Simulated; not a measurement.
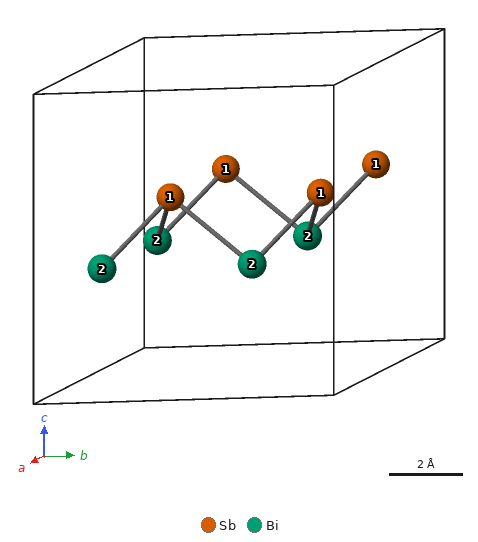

Figure 1. The input geometry (ball-and-stick view of the 2 × 2 repeat of the cell, with the vacuum cut short, seen slightly off an axis; atoms are numbered from 1 in the order of the input). An atom can appear more than once, as a periodic image. Near neighbours in the periodic cell (some may lie outside the picture): Sb has 3 Bi at 2.95 Å; Bi has 3 Sb at 2.95 Å.

Run report: BiSb, single-point calculation

The run: single-point calculation of BiSb (slab, 2 atoms in the cell). Method and program: DFT PBE+D3(BJ), scalar-relativistic, plane waves, PAW, no spin polarisation.

It belongs to a series of runs on one base structure; here: clean surface. Figures and captions count atoms from 1; the log counts them from 0 in places.

The input:
```yaml
crystal:
  lattice:
    - [4.1768768073, 2.9e-09, 0.0]
    - [-2.0884384062, 3.6172814221, 0.0]
    - [0.0, 0.0, 18.7015430165]
  atoms:
    - { symbol: Sb, position: [0.3333333333, 0.6666666667, 0.5454920488] }
    - { symbol: Bi, position: [0.6666666667, 0.3333333333, 0.4545079512] }
basis:
  ecutwfc: 420.0
  fft_grid_basis: typed
kpoints:
  mp_grid: { grid: [30, 30, 1] }
hamiltonian:
  xc: pbe
  dispersion: d3bj
  pseudopotentials: { kind: paw }
scf:
  occupations: { method: gaussian, width: 0.05 }
output:
  forces: true
  eigenvalues: true
  band_densities:
    - { e_range: [-2.5, -1.7] }
    - { e_range: [-1.7, -1.1] }
    - { e_range: [-1.1, -0.75] }
    - { e_range: [-0.75, 0.0] }
    - { e_range: [0.0, 0.75] }
    - { e_range: [0.75, 1.1] }
    - { e_range: [1.1, 1.7] }
    - { e_range: [1.7, 2.3] }
  band_residual_tolerance: 1.0e-05
  write_potential: true
  elf: true
  write_density: true
  volumetric_format: npy
efield:
  axis: 3
  dipole_correction: true
  ramp_width: 0.04
checkpoint:
  read: start.run
  write: ck
  compress: false
  write_wavefunctions: false
  write_every: 100000
```

Run as:
```bash
dft run input.yaml --threads 1 --pin off --max-ram 2211MiB --backend cpu --events-out ev --progress --plain --runs-dir out
```

What the program printed:
```
Engine: dft, aarch64-unknown-linux-gnu
Pseudopotentials: kind: paw
Pseudopotential: Sb, paw, valence charge 15, recommended cutoff 420 eV (normal), Sb.paw
Pseudopotential: Bi, paw, valence charge 15, recommended cutoff 420 eV (normal), Bi.paw
Functional definition: PBE
  parameter kappa = 0.804
  parameter beta = 0.06672455060314922
  exchange = pbe_x(kappa = kappa, mu = beta*pi^2/3)
  correlation = pbe_c(beta = beta)
Crystal: 2 atoms, lattice volume = 282.560 Å³
Basis set: ecut = 420 eV, 5469 PW (Γ), exchange–correlation on 60×60×256 points (8 copies of the dense FFT grid, shifted against one another)
Bands: 19, of which v1, the nominal top of the filled ones, is band 15 counted from 1 (14 counted from 0)
Symmetry: 6 space group operations
Space group: P3m1 (ITA 156), of the structure as read, at distance tolerance 6.6e-5 Å
k-points: 91 of 900 (time reversal used)
Non-local potential: Sb, projectors of the file, l = 0: 2, l = 1: 2, l = 2: 2, l = 3: 2
Non-local potential: Bi, projectors of the file, l = 0: 2, l = 1: 2, l = 2: 2, l = 3: 2
PAW form: soft (Blöchl's): semilocal exchange-correlation on the pseudo side does not see the compensation charge
PAW one-centre angular grid: Sb, 590 points (default); XC on 64 Gauss nodes
PAW one-centre angular grid: Bi, 590 points (default); XC on 64 Gauss nodes
Initial density: read from a saved state, or passed on in memory by an earlier SCF of this step, an earlier step, the calling program or the single point that the run made first
Initial wavefunctions: pseudopotential atomic-orbital guess
Functional: x = pbe(κ = 0.804, μ = 0.2195149727645171), c = pbe(β = 0.06672455060314922)
iter 1 solved again at ethr=5.28e-7 eV; its pass at ethr=3.10e-3 eV (dr2=1.58e-4 eV) is discarded
SCF iter   1: F=—  HF=-18881.290331 eV  |F-HF|=—  |Δ(HF+E_count)|=         —  Δρ=4.94e-5  dr2=1.10e-5  ethr=5.28e-7  p=-0.047 e·Å  D=-3.03e-2 V/Å  ΔV_dip=0.57 eV  dr2_dipole=6.51e-7  V_vac-E_F(+/−)=4.14/3.58 eV  ⟨swp⟩=3.4  Hψ=15248  notcnv=0
efield: sawtooth ramp at fractional position 0.9800 (handed on by an earlier solve), width 0.0400; the density the first Hamiltonian is built on has a dipole p = -0.047 e·Å; the dipole correction subtracts the counter field D = -3.03e-2 V/Å, which shifts the + side's vacuum level by +0.57 eV against the − side's; the planar-averaged density in the ramp window peaks in size at 8.6e-7 e/Å³
preconditioner: auto → Resta (q_TF=auto, 1.877 Å⁻¹)  ε∞=1.8  [insulator: Δε(μ)=0.964 eV  Ē_g=7.995 eV  σ=0.050 eV  W_gap=1.00  n_scr=40 (ndim 8)  ℏωp=7.0 eV  f_vac=0.687  D(μ)=0.00/eV (n_scr^D=0)  ε∞_Penn≈1.8  vacuum switching on, ρ_ref=4.6e-3 e/Å³]
SCF iter   2: F=—  HF=-18881.290257 eV  |F-HF|=—  |Δ(HF+E_count)|=   7.40e-5  Δρ=3.03e-5  dr2=1.17e-5  ethr=3.66e-8  p=-0.047 e·Å  D=-3.00e-2 V/Å  ΔV_dip=0.56 eV  dr2_dipole=2.43e-6  V_vac-E_F(+/−)=4.14/3.58 eV  ⟨swp⟩=2.2  Hψ=2346  notcnv=0
SCF iter   3: F=—  HF=-18881.290257 eV  |F-HF|=—  |Δ(HF+E_count)|=   1.96e-7  Δρ=2.49e-5  dr2=1.24e-5  ethr=3.66e-8  p=-0.047 e·Å  D=-3.04e-2 V/Å  ΔV_dip=0.57 eV  dr2_dipole=2.96e-6  V_vac-E_F(+/−)=4.14/3.58 eV  ⟨swp⟩=2.0  Hψ=1945  notcnv=0
SCF iter   4: F=-18881.290256 eV  HF=-18881.290256 eV  |F-HF|=2.36e-8  |Δ(HF+E_count)|=   1.37e-6  Δρ=4.12e-6  dr2=4.73e-8  ethr=3.33e-10  p=-0.047 e·Å  D=-3.02e-2 V/Å  ΔV_dip=0.56 eV  dr2_dipole=1.51e-12  V_vac-E_F(+/−)=4.14/3.58 eV  ⟨swp⟩=17.7  Hψ=17453  notcnv=0
SCF 1 converged in 4 iterations: F = -18881.290256 eV  dr2 = 4.73e-8
  greatest PAW one-centre occupation: 0.996 electrons in one spin orbital (limit 2), on the Sb atom at site 0 (counted from 0), in its partial waves of l = 2
```

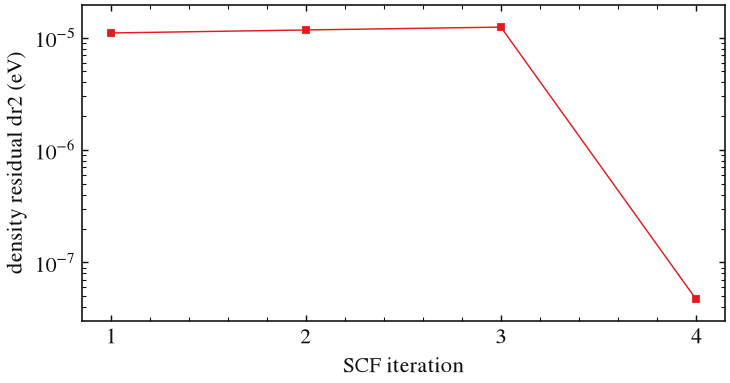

Figure 2. Convergence of the self-consistent field: density residual dr2 against the SCF iteration. The residual falls almost steadily, with no more than small rises.

```
NSCF: frozen V_eff on 66 k-points
efield: sawtooth ramp at fractional position 0.9800 (kept from the solve that this one continues, or follows in the run), width 0.0400; the density the first Hamiltonian is built on has a dipole p = -0.047 e·Å; the dipole correction subtracts the counter field D = -3.02e-2 V/Å, which shifts the + side's vacuum level by +0.56 eV against the − side's; the planar-averaged density in the ramp window peaks in size at 8.6e-7 e/Å³
WARN: The output density's exchange-correlation potential varies sharply where the density is thin. Do not read a vacuum level from v_tot or v_xc, or from such a field of the output density. On a cell that repeats whose density bears no net charge and no dipole along the vacuum's axis use v_es (v_loc + v_h of the components); under efield.dipole_correction with no amplitude use v_es + v_field, which holds any external_charges[].barrier, or the levels of the report's work_function block, which leave it out; under a non-zero efield.amplitude the vacuum is tilted and has no level; on a cell that repeats and bears such a dipole with no correction it is tilted too, and efield.dipole_correction with no amplitude gives each side of its ramp a level where efield: is served; in a cell that repeats whose density bears a net charge (total_charge, or a fill off its count) it is curved and has none; of a slab under crystal.periodic whose density bears no net charge use v_es, which has a level on each side, short of where the two are joined; of another it falls or rises all the way out and has none; of a slab beside external_charges read slab_vacuum_level instead, which it has where they leave it neutral. The grid or the basis barely resolves most such structure, and the values can differ between equally converged runs; as a rule a tighter scf.convergence.dr2_threshold does not remove it. Where the density itself ripples (under the LDA too) a higher basis.ecutwfc lessens it. The files hold the spikes' plane waves up to the density's cutoff. Files: v_tot_of_output_density and the like, and their columns of v_z.tsv (output.write_potential); v_xc_of_output_density and the like, and their columns of v_comp_z.tsv (output.write_potential_components). Measured: with its Gaussian average of σ = 0.25 Å subtracted twice, the exchange-correlation potential is over 0.1 eV at 5 of the grid points where the equally averaged density (valence and model cores) is under 1e-3 e/Å³, and 0.267 eV at the most among them, at an averaged density of 5.3e-9 e/Å³. See output.write_potential in the manual, Limitations
SCF converged after 4 iterations
Free energy (F): -18881.290256 eV
Harris-Foulkes:  -18881.290256 eV  (|F-HF|=2.36e-8)
Internal energy: -18881.290256 eV  (E = F + TS)
E sigma→0 (E₀):  -18881.290256 eV
Fermi energy:    -0.635369 eV
Dipole field:    D = -0.030154 V/Å  (p = -0.047086 e·Å, saw-weighted, corrected)
Work function:   Φ+ = 4.1440 eV   Φ− = 3.5801 eV
Levels:          The Fermi level and band energies are counted from a zero that moves with the ramp; work functions are not
--- Per-component energies (eV) ---
  E_band       = -593.447734
  E_kinetic    = 508.654687
  E_local      = -14439.738279  (includes V_loc(G=0)·N_el)
  E_nonlocal   = 921.336188
  E_hartree    = 6717.758441
  E_xc         = -288.565260
  E_vxc        = -238.853609  (∫ρ·V_xc dr)
  E_paw        = -15238.515496  (= ΣΔE_a)
  E_vpaw       = -780.356872  (= ΣTr[D̂ρ^β])
  E_aug_tail   = -0.000437  (compensation charges beyond the density's cutoff)
  E_efield     = 0.000710  (sawtooth field / dipole correction)
  E_vefield    = 0.001420  (∫n·V_field dr)
  E_ewald      = 2938.240588
  E_disp       = -0.461397  (pairwise vdW)
  E_smearing   = -0.000000  (= −TS)
  E_closure    = 0.000000  (closes the sum)
  Σ components = -18881.290256   (vs F -18881.290256, Δ=0.00e0)
--- Forces (eV/Å), atoms counted from 1 ---
  atom   1  Sb    -0.00000000     0.00000000    -0.01076041
  atom   2  Bi     0.00000000     0.00000000     0.01077343
  max |Σ_I F_I| component: 1.30e-5 eV/Å
--- Band table (eV; the first three rows and the last of 91) ---
  k-point 0: bands = ["-29.7144", "-29.7144", "-29.6762", "-29.6762", "-29.6593", "-23.6297", "-23.6297", "-23.5873", "-23.5873", "-23.5812", "-13.2595", "-8.4792", "-2.0310", "-1.1162", "-1.1162", "-0.0946", "1.5487", "1.5487", "2.6082"]
  k-point 1: bands = ["-29.7144", "-29.7143", "-29.6762", "-29.6762", "-29.6593", "-23.6297", "-23.6294", "-23.5875", "-23.5874", "-23.5810", "-13.2488", "-8.4796", "-2.0258", "-1.3049", "-1.1451", "0.0711", "1.5018", "1.5746", "2.6264"]
  k-point 2: bands = ["-29.7144", "-29.7141", "-29.6762", "-29.6762", "-29.6591", "-23.6300", "-23.6287", "-23.5880", "-23.5874", "-23.5806", "-13.2165", "-8.4813", "-2.0110", "-1.6882", "-1.2265", "0.3648", "1.4005", "1.6460", "2.6788"]
  k-point 90: bands = ["-29.7106", "-29.7100", "-29.6775", "-29.6768", "-29.6551", "-23.6325", "-23.6162", "-23.5949", "-23.5948", "-23.5668", "-11.3901", "-9.6618", "-4.6091", "-3.2524", "-3.1085", "0.1302", "2.0665", "2.0700", "5.0923"]
--- Band densities, each state counted as filled ---
  window                                       electrons  max residual (eV)  cut levels
  e_range: [-2.5, -1.7]                         1.884444             3.4e-9           0
  e_range: [-1.7, -1.1]                         1.375556             3.4e-9           0
  e_range: [-1.1, -0.75]                        0.146667             1.9e-9           0
  e_range: [-0.75, 0]                           0.097778             1.7e-9           0
  e_range: [0, 0.75]                            0.282222             2.5e-6           0
  e_range: [0.75, 1.1]                          0.691111             3.4e-6           0
  e_range: [1.1, 1.7]                           1.126667             3.4e-6           0
  e_range: [1.7, 2.3]                           1.417778             2.2e-6           0
```

File band_densities.tsv:
```
# window	n_electrons	max_residual_ev	n_cut_levels
# fermi_ev = -0.635369
# range_zeros_ev = -0.635369
# range_zeros_ev: from where a range's energies are measured, in spin up and in spin down where the run solves two channels
e_range_-2.5_-1.7	1.884444	3.401e-9	0
e_range_-1.7_-1.1	1.375556	3.425e-9	0
e_range_-1.1_-0.75	0.146667	1.946e-9	0
e_range_-0.75_0	0.097778	1.726e-9	0
e_range_0_0.75	0.282222	2.459e-6	0
e_range_0.75_1.1	0.691111	3.361e-6	0
e_range_1.1_1.7	1.126667	3.416e-6	0
e_range_1.7_2.3	1.417778	2.170e-6	0
```

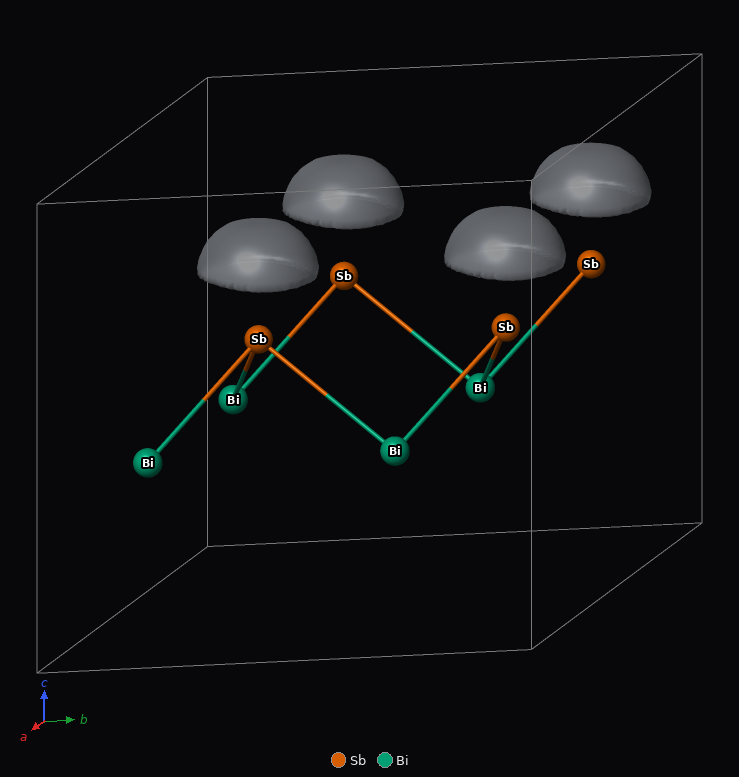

Figure 3. Isosurface of the electron localisation function at 0.75 (grey), seen slightly off an axis. Core shells and regions of very low density are left out. Sticks mark near contacts. Values along the shortest contacts: Bi–Sb (2.95 Å): the ELF is about 0.60 at the midpoint. Core electrons are frozen (PAW), so the fields are smoothed inside the atomic spheres.

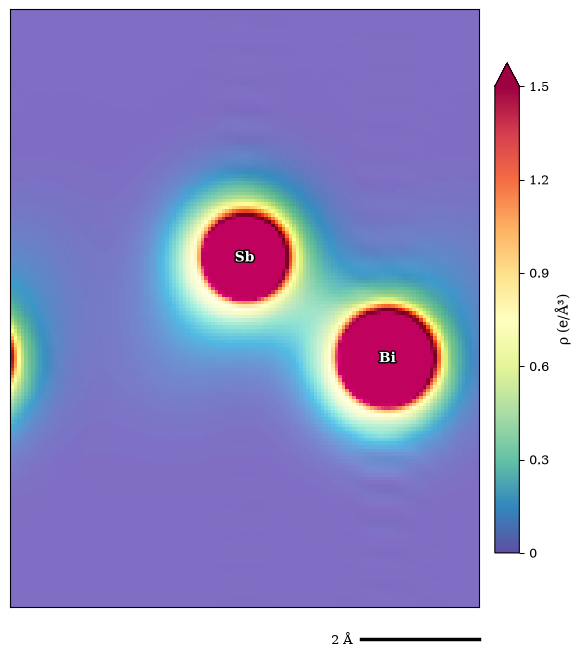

Figure 4. Valence charge density (pseudo) on the (110) plane of the calculation cell, a cut from vacuum to vacuum. Bi–Sb (2.95 Å): ρ at the midpoint is about 0.34 e/Å³. The density dies away to nearly zero in the vacuum.

Results in brief:

```csv
quantity,value
outcome,converged
electrons treated,30
free energy,−18881.2903 eV
"work function, top face",4.14 eV
"work function, bottom face",3.58 eV
Fermi energy,−0.635 eV
gap on the k-point mesh,0.96 eV
work function (upper face),4.14 eV
largest force (length of the vector),0.011 eV/Å
hardware,"1 thread of Arm Neoverse V1, 112 GiB of memory available, shared host"
wall time,88 s
peak memory,0.7 GiB
```

Remarks:

The program warns: the exchange-correlation potential is rough where the density is thin. Spin–orbit coupling is left out, which matters for Bi.
